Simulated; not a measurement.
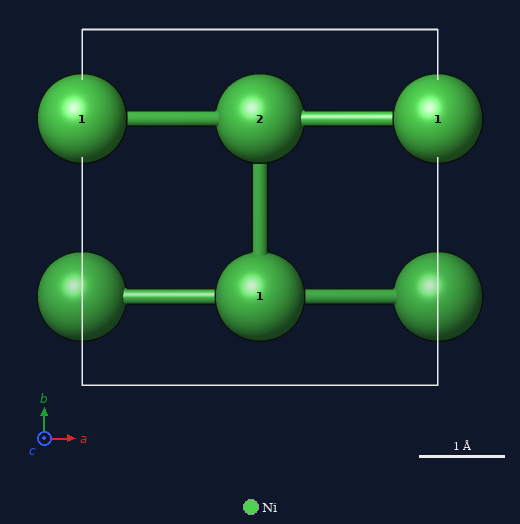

Figure 1. The structure as given in the input (ball-and-stick view of the cell 2 times as large as that of the calculation, set on its symmetry axes, along the c axis; atoms are numbered from 1 in the order of the input). Near neighbours in the crystal (not all of them lie inside the picture): Ni has 6 Ni at 2.19 to 2.29 Å.

## Single-point calculation of Ni

Ni (I4₁/amd, 2 atoms in the cell), set up with DFT, PBE, all-electron PAW with datasets made for the crystal, scalar-relativistic.

It belongs to a series of runs on one base structure; here: volume scaled by 0.85, crystal datasets.

### The input
```yaml
crystal:
  lattice:
    - [-2.1127783268, 2.1127783268, 1.1449516623]
    - [2.1127783268, -2.1127783268, 1.1449516623]
    - [2.1127783268, 2.1127783268, -1.1449516623]
  atoms:
    - { symbol: Ni, position: [-0.375, -0.125, -0.25], spin: 1.0 }
    - { symbol: Ni, position: [0.375, 0.125, 0.25], spin: 1.0 }
magnetization:
  spin_polarized: true
kpoints:
  mp_grid: { grid: [20, 20, 20] }
scf:
  occupations: { method: fermi_dirac, width: 0.1 }
hamiltonian:
  xc: pbe
  pseudopotentials: { kind: all_electron, datasets: crystal }
output:
  forces: true
  stress: true
  eigenvalues: true
```

Machine: 1 thread of Arm Neoverse V2, 24 GiB of memory available, shared host.

Launched with:
```bash
dft run input.yaml --threads 1 --pin off --max-ram 3072MiB --backend cpu --events-out ev --progress --plain --runs-dir out
```

### Log
```
hamiltonian.pseudopotentials.datasets: crystal makes datasets for this crystal and solves the spheres of its atoms anew in each pass: cutoff 440.0 eV, the density's 1760.0 eV; recipe 6507f2b5a039.33, for an error of 0.50 meV an atom under PBE, 1.0 meV for the cell; an energy difference from a run of another recipe may be off by several times the error for the cell, under r2SCAN by more, where some 0.1 meV an atom stays at smaller errors; Ni in spheres of 1.090 Å, 18 of its electrons in bands
Engine: dft, aarch64-unknown-linux-gnu
Pseudopotentials: kind: all_electron
Pseudopotential: Ni, paw, valence charge 18, recommended cutoff 440 eV (normal), crystal/all_electron/pbe/scalar/gaussian/Ni, Koelling and Harmon's equation, gaussian nucleus
Functional definition: PBE
  parameter kappa = 0.804
  parameter beta = 0.06672455060314922
  exchange = pbe_x(kappa = kappa, mu = beta*pi^2/3)
  correlation = pbe_c(beta = beta)
Error: memory limit exceeded: the `scf loop` phase needs 3.42 GiB against the run's memory maximum of 3.00 GiB; largest carriers: site augmentations 2.72 GiB, unmodelled-tail allowance 0.28 GiB, wavefunctions 0.19 GiB, ion tables 0.15 GiB, density mixer 0.03 GiB; this run sums exchange and correlation above basis.xc_grid: 1 (its plan line states the level, which a resume's fixed deck keeps): xc box scratch, where this phase holds it, is freed by typing basis.xc_grid: 1 where that is served, the dense box, on which forces and the stress change with where the atoms sit on the grid; above 1 it holds sets of fields, each of the dense FFT grid's size, one where xc_sum_sets_ram_shed is told, and more where that grid is small for the threads, which a lower --threads can ease, or where more sets divide its points along the first axis more evenly among the threads; basis.xc_grid: 2 can take less where it holds more than four sets; beside a kernel that the sum folds it holds no such fields, which stand under nonlocal-correlation fold; on files that bring a core charge a lower level frees more under converged xc re-evaluation or converged xc re-evaluation excess, where this phase holds it, and far more under ion tables or, behind the SCF, source scf tables, which hold that charge on the exchange–correlation grid, the cube of the level in points for each point of the dense grid (where the key is left out runs that use forces, runs that use the stress, dielectric runs by a finite field, finite-displacement phonons, runs of phonons.displacement_patterns under a GGA or a meta-GGA, phonons by method: dfpt, dielectric runs by the response, runs on support functions, runs on PAW files under a meta-GGA or a hybrid on one, runs at kind: all_electron or under a hybrid on a GGA, runs under a text's formulas of a gradient, and runs on PAW files that evaluate rPW86 or Becke's exchange or LYP's correlation can take a finer level, which can go by the root key accuracy; a number is taken as typed; a frozen pass over a finer state takes that state's level too); a lower level also moves a phonon response's frequencies, a U that a linear-response series measures and a field's Born charges, by the response (dielectric, § Limitations, in the input reference) or by a finite field; with basis.ecutrho_ratio left out a phonons.method: dfpt run under a GGA can take a denser grid at level 1, and more memory; under checkpoint.post_process_only, output.atomic_orbital_hamiltonian's pass stands at its saved state's level: that level is lowered only in the run that saves the state, and a lower --threads takes less chiefly on a dense grid that is small for the threads; wavefunction blocks cannot be spilled: a run that solves its atoms' spheres anew in each pass reads every wavefunction block at once
with nothing else changed it takes a maximum of at least 3.43 GiB, with nothing to spare, and 3.77 GiB leaves up to a tenth: --max-ram 3.77GiB where that set the maximum, else more of the term that did, and with no share typed, where 3.77 GiB is over 0.88 of the host's memory or its container's limit, a share of 0.88 or more that holds the maximum too (--max-ram-frac F), where one does; The budget is ten elevenths of this run's memory maximum, which was set by `override`, `--max-ram`. Only more of that lifts it, as far as the next of its terms, where there is one: `probe`, the memory found free on the host or within its container's limit (plus what this process already holds); `hard-limit-fraction`, `--max-ram-frac`'s share of the host's memory or its container's limit, at most the whole. Or run on fewer --threads (every phase holds memory for each worker), or reduce the deck (k-points, bands, cutoff, basis.xc_grid; a resume cannot: its deck is fixed); --dry-run prints the memory plan (there is none under scf.eigensolver.kind: dense, nor of a phonons: deck that is refused for the q-mesh of its integrals; under relax.cell it leaves out what runs after the relaxation; the manual's page Python interface lists what else it leaves out, under The engine at run.memory_plan())
```

### What the run reported

| quantity | value |
| --- | --- |
| outcome | refused by the program |
| space group (tolerance 0.01 Å) | I4₁/amd (141) |

### What went wrong

The program refused the input: “memory limit exceeded: the `scf loop` phase needs 3.42 GiB against the run's memory maximum of 3.00 GiB; largest carriers: site augmentations 2.72 GiB, unmodelled-tail allowance 0.28 GiB, wavefunctions 0.19 GiB, ion tables 0.15 GiB, density mixer 0.03 GiB …”

The run behind this (2 atoms in its input) lasted 0.51 s of wall time on one thread of Arm Neoverse V2. The machine was shared with other jobs. The program was a development build.
